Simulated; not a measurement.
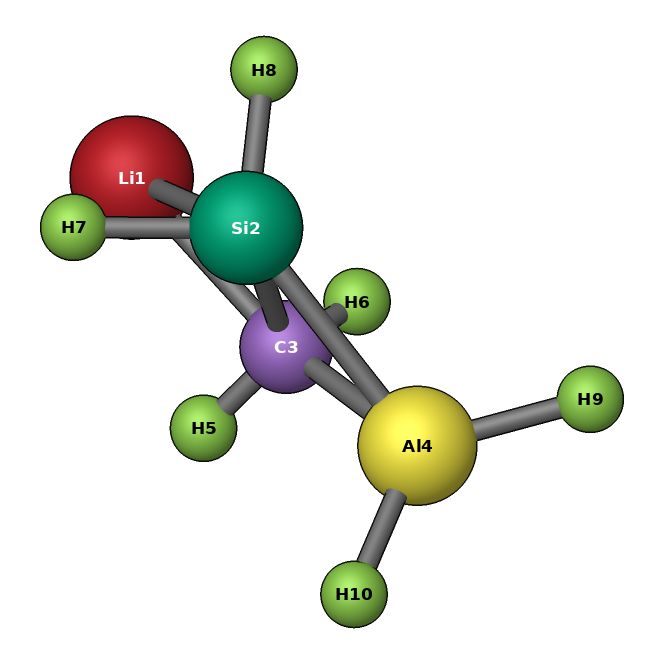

The questions are on Mulliken charges. Computed geometry: PBE0-D4/def2-TZVP optimisation. No frequency run is at hand to confirm it as a minimum. Method: RKS PBE0-D4/def2-TZVP.

List the Mulliken charges.

```
atom  value (e)
 Li1       0.76
 Si2      −0.25
  C3      −0.81
 Al4       0.27
  H5       0.18
  H6       0.18
  H7      −0.04
  H8      −0.04
  H9      −0.12
 H10      −0.12
```

Mulliken values depend strongly on the basis set and can even reverse the polarity of a bond.

Time and hardware: the PBE0-D4/def2-TZVP run behind this (10 atoms in its input) took 30 s of wall time on 2 threads of Arm Neoverse V2. The host was shared, and the program was a development build.
